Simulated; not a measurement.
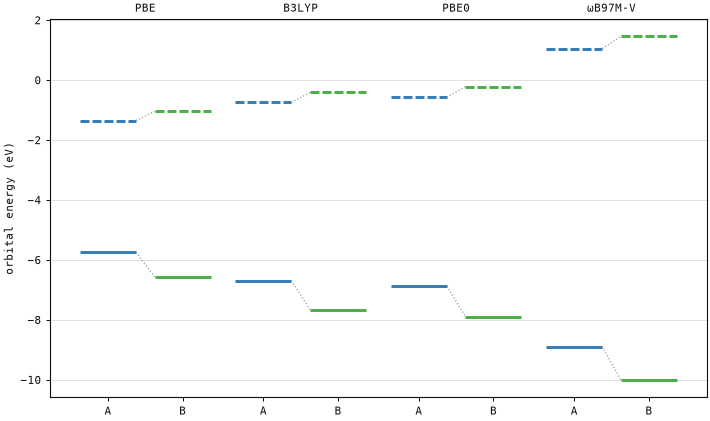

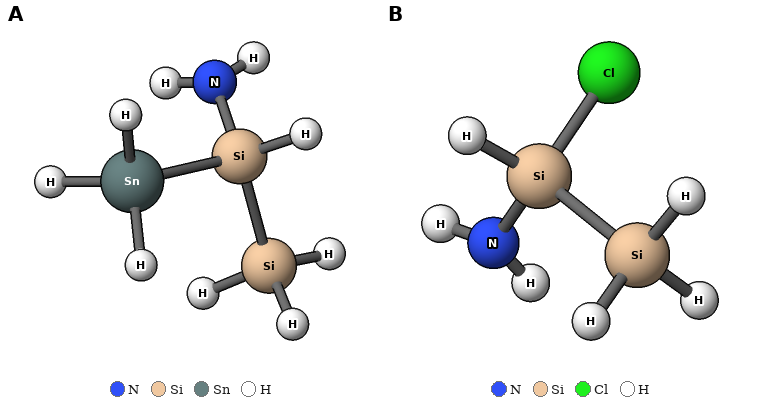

One change: A, SnSi₂NH₉ (SMILES N[Si@H]([SiH3])[SnH3]), becomes B, Si₂NH₆Cl (SMILES N[Si@@H]([SiH3])Cl). SnH₃ on Si is replaced by Cl. HOMO (solid) and LUMO (dashed) computed in def2-TZVPP at PBE0-D4/def2-TZVP geometries, both minima by their frequencies, gas phase. Empty levels above zero depend strongly on the basis.

Q: What does the change do to HOMO and LUMO?

A: PBE: the HOMO falls by 0.82 eV, the LUMO rises by 0.31 eV, and the separation goes from 4.39 to 5.52 eV. B3LYP: the HOMO falls by 0.98 eV, the LUMO rises by 0.33 eV, and the separation goes from 5.94 to 7.25 eV. PBE0: the HOMO falls by 1.02 eV, the LUMO rises by 0.34 eV, and the separation goes from 6.31 to 7.67 eV. ωB97M-V: the HOMO falls by 1.12 eV, the LUMO rises by 0.41 eV, and the separation goes from 9.94 to 11.47 eV.

Q: Do the functionals agree on the effect?

A: They agree on the direction for both levels; the HOMO shift lies between −1.12 and −0.82 eV and the LUMO shift between 0.31 and 0.41 eV, while the separations themselves differ by up to 5.9 eV between functionals.

Known limits of this run: core potentials past krypton; spin-orbit coupling is left out, and with Sn it can shift these values.
